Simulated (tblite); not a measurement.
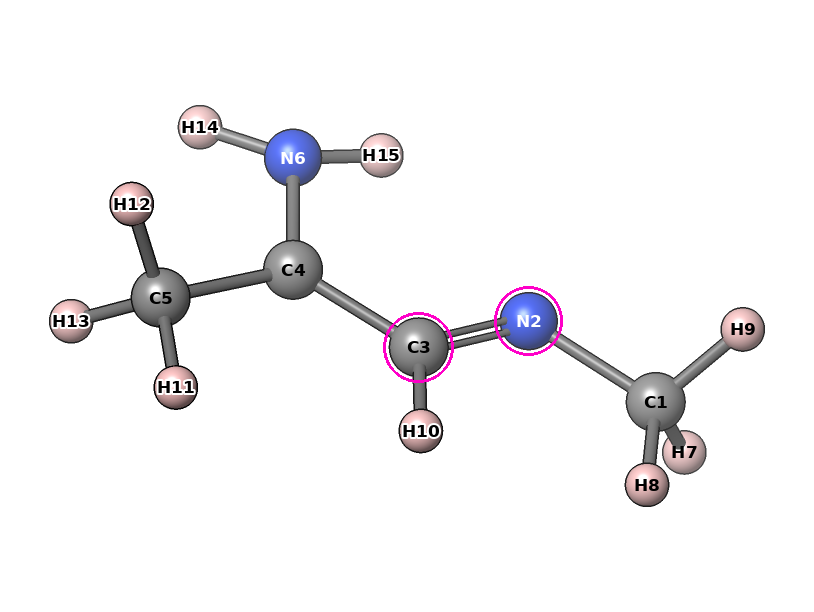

Distant atoms are faded towards the background colour. Circles mark the stereogenic atoms. The species is neutral and a spin doublet. The geometry was computed by an optimisation with GFN2-xTB. A GFN2-xTB frequency run at this geometry shows a minimum.

### Assign CIP descriptors.

N2=C3: E.

Time and hardware: the GFN2-xTB harmonic vibrations run behind this (15 atoms in its input) took 0.33 s (wall time) on one thread of Arm Neoverse V1, with a peak memory of 0.18 GiB. The host was shared with other jobs.
